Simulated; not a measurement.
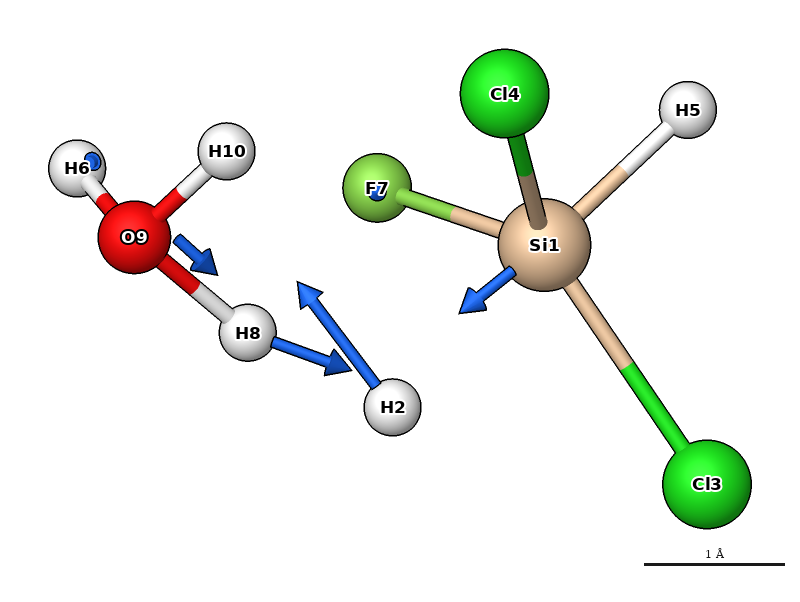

Arrows show the forces on the atoms, 0.9 Å of arrow for 1 eV/Å; forces under a tenth of the largest aren't drawn. Level of theory: PBE0-D4/def2-SVP.

> On which atom is the force largest, and how large is it?

On H2: 1.06 eV/Å.

List the force components in the frame of the picture (x right, y up, z towards the viewer), in eV/Å.

```
atom     Fx     Fy     Fz
 Si1  −0.44  −0.35   0.16
  H2  −0.64   0.85   0.08
 Cl3   0.01   0.01  −0.01
 Cl4   0.02   0.01  −0.01
  H5   0.00   0.01   0.00
  H6   0.07   0.03  −0.13
  F7   0.00  −0.01   0.14
  H8   0.64  −0.23  −0.09
  O9   0.33  −0.30  −0.12
 H10   0.00   0.00  −0.01
```

Cost: a run of the PBE0-D4/def2-SVP calculation behind this (10 atoms in its input) needed 36 s (wall time) on 8 threads of Arm Neoverse V1. The host was shared, and the program was a development build.
